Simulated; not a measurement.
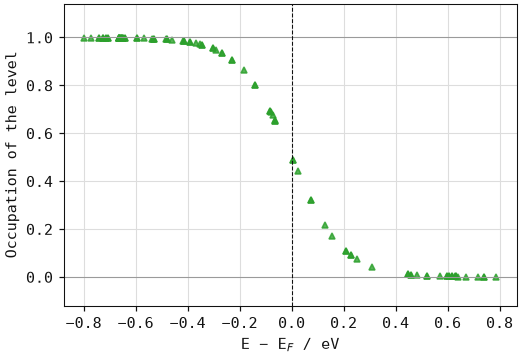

Occupations of the one-electron levels of the k mesh against their energy, from a run on FeO2, space group P4_2/mnm (No. 136), 6 atoms in the cell, with the program.

Q: Which smearing scheme was used (Fermi-Dirac, Gaussian, Methfessel-Paxton or cold), and about what width?

A: Fermi-Dirac smearing with a width of 0.1 eV. The occupations stay between 0 and 1 and have long exponential tails; the slope at the Fermi level is 1/(4 × width).

The run behind this (6 atoms in its input) took 76 s (wall time) on one thread of Arm Neoverse V2, with a peak memory of 0.5 GiB. The host was shared, and the program was a development build.
